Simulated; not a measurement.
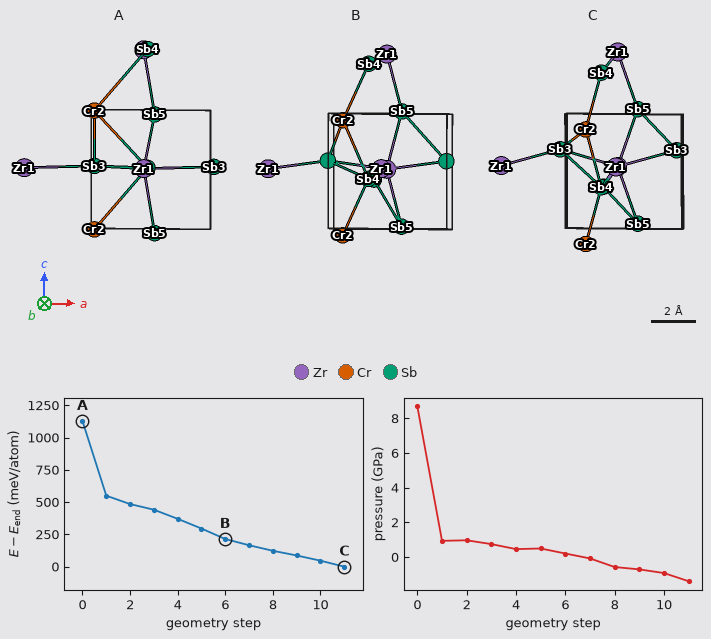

Frames of a relaxation of crystalline ZrCrSb₃ (built on the cubic perovskite type) (coarse preliminary run), marked on the history of the run. Style: ball-and-stick. Shown: the cell of the calculation, along the b axis.

The calculation used DFT PBE, scalar-relativistic, plane waves, PAW.

Input
```yaml
crystal:
  lattice:
    - [5.5495613372, 0.0333144458, -0.0215377918]
    - [0.0333144458, 5.4221715707, -0.0034240433]
    - [-0.0215377918, -0.0034240433, 5.5202530221]
  atoms:
    - { symbol: Zr, position: [0.4411809857, 0.4627696889, 0.5063221656] }
    - { symbol: Cr, position: [0.0273236201, 0.0158609648, -0.0086135369], spin: 5.25 }
    - { symbol: Sb, position: [0.0275459816, 0.4749459208, 0.5256691488] }
    - { symbol: Sb, position: [0.471997124, 1.0318913427, 0.5130051974] }
    - { symbol: Sb, position: [0.5319522886, 0.5145320828, -0.0363829749] }
basis:
  ecutwfc: 420
kpoints:
  mp_grid: { grid: [4, 4, 4] }
hamiltonian:
  xc: pbe
scf:
  occupations: { method: gaussian, width: 0.1 }
output:
  forces: true
  stress: true
  eigenvalues: true
  populations: true
magnetization:
  spin_polarized: true
relax:
  adjacent_minimum: "off"
  f_tol: 0.015
  max_steps: 120
  cell: { stress_tol: 0.15 }
```

Run as
```bash
dft run input.yaml --threads 1 --pin off --max-ram 2560MiB --backend cpu --events-out ev --progress --plain --runs-dir out
```

> Describe the path.

The run was cut off at its time limit before the relaxation converged, so the last structure is only a point on the way. The energy falls by 1128 meV per atom in 11 geometry steps. The largest force component goes from 8.9 to 0.35 eV/Å. The pressure goes from 8.68 to −1.39 GPa. Sb4 moves most relative to the cell: 1.18 Å along [−1 0 −1]. By element the largest moves are Sb 1.18 Å, Cr 1.16 Å, Zr 0.37 Å. The drawn cell changes as follows: a 5.550 → 5.413 Å (−2.5 %), b 5.422 → 5.381 Å (−0.8 %), c 5.520 → 5.324 Å (−3.6 %), α 90.1° → 89.6°, γ 89.3° → 87.4°; the volume changes by −6.8 %. Near-neighbour distances that change, for instance: Zr1–Cr2 4.620 → 3.085 Å, Sb4–Sb5 4.141 → 3.082 Å, Cr2–Sb5 3.883 → 2.857 Å, Cr2–Sb4 3.779 → 2.801 Å. New near contacts form, among them: Cr2–Sb5 (3.88 → 2.86 Å). Bond angles that change, for instance: Sb4–Zr1–Sb4 172.5° → 132.2°, Zr1–Sb4–Zr1 172.5° → 132.2°, Sb3–Zr1–Sb3 174.7° → 134.9°. The space group stays P1 (No. 1). From step 0 to 6: Sb4 moves most (0.90 Å), volume −2.0 %, energy −914 meV per atom. From step 6 to 11: Cr2 moves most (0.84 Å), volume −4.8 %, energy −214 meV per atom.

```json
{"step": "0", "E − E(0), meV/atom": "0.00", "largest force component, eV/Å": "8.9463", "pressure, GPa": "8.68", "volume, Å³/atom": "33.220"}
{"step": "1", "E − E(0), meV/atom": "-578.43", "largest force component, eV/Å": "2.1046", "pressure, GPa": "0.94", "volume, Å³/atom": "33.544"}
{"step": "2", "E − E(0), meV/atom": "-643.45", "largest force component, eV/Å": "0.8500", "pressure, GPa": "0.97", "volume, Å³/atom": "32.917"}
{"step": "3", "E − E(0), meV/atom": "-687.03", "largest force component, eV/Å": "0.4861", "pressure, GPa": "0.75", "volume, Å³/atom": "32.764"}
{"step": "4", "E − E(0), meV/atom": "-757.73", "largest force component, eV/Å": "0.7253", "pressure, GPa": "0.46", "volume, Å³/atom": "32.695"}
{"step": "5", "E − E(0), meV/atom": "-833.05", "largest force component, eV/Å": "0.8995", "pressure, GPa": "0.50", "volume, Å³/atom": "32.580"}
{"step": "6", "E − E(0), meV/atom": "-914.28", "largest force component, eV/Å": "0.4429", "pressure, GPa": "0.21", "volume, Å³/atom": "32.544"}
{"step": "7", "E − E(0), meV/atom": "-962.56", "largest force component, eV/Å": "0.4996", "pressure, GPa": "-0.08", "volume, Å³/atom": "32.501"}
{"step": "8", "E − E(0), meV/atom": "-1005.42", "largest force component, eV/Å": "0.4145", "pressure, GPa": "-0.57", "volume, Å³/atom": "32.506"}
{"step": "9", "E − E(0), meV/atom": "-1041.65", "largest force component, eV/Å": "0.4052", "pressure, GPa": "-0.71", "volume, Å³/atom": "32.330"}
{"step": "10", "E − E(0), meV/atom": "-1082.12", "largest force component, eV/Å": "0.2707", "pressure, GPa": "-0.92", "volume, Å³/atom": "31.826"}
{"step": "11", "E − E(0), meV/atom": "-1128.45", "largest force component, eV/Å": "0.3474", "pressure, GPa": "-1.39", "volume, Å³/atom": "30.978"}
```

Time and hardware: the PBE cell relaxation behind this (5 atoms in its input) was stopped at its time limit after 17 min of wall time on one thread of Arm Neoverse V1, with a peak memory of 0.82 GiB. The host was shared, and the program was a development build.
